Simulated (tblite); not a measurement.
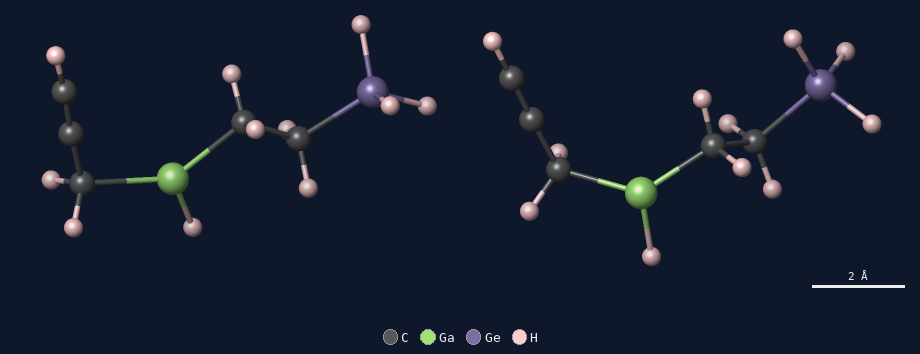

Two geometries of C5H11GaGe, drawn at one scale. One is the start of a relaxation, the other its converged end. Style: ball-and-stick. Shown at a tilt.

Computed with tblite 0.8.0, GFN2-xTB geometry optimisation, gas phase. 

> Which one is relaxed?

The left one is the relaxed one. An H atom moves most after the best rigid fit: 1.59 Å. By element the largest moves are H 1.59 Å, Ga 0.98 Å, C 0.59 Å, Ge 0.33 Å. Among the contacts that change: C–Ga 1.903 → 2.077 Å, C–Ga 1.884 → 2.055 Å, Ge–H 1.560 → 1.498 Å, C–H 1.083 → 1.049 Å. Bond angles that change, for instance: Ga–C–C 125.5° → 106.5°, C–Ga–H 104.9° → 115.9°, Ga–C–H 100.7° → 111.1°. Among other motions, groups turn about C–Ge by about 30°. Over 195 geometry steps the energy falls by 104.6 kJ/mol.

Time and hardware: the GFN2-xTB geometry optimisation behind this (18 atoms in its input) took 2.5 s of wall time on one thread of Arm Neoverse N1, with a peak memory of 0.18 GiB. The host was shared, so the time is rough.
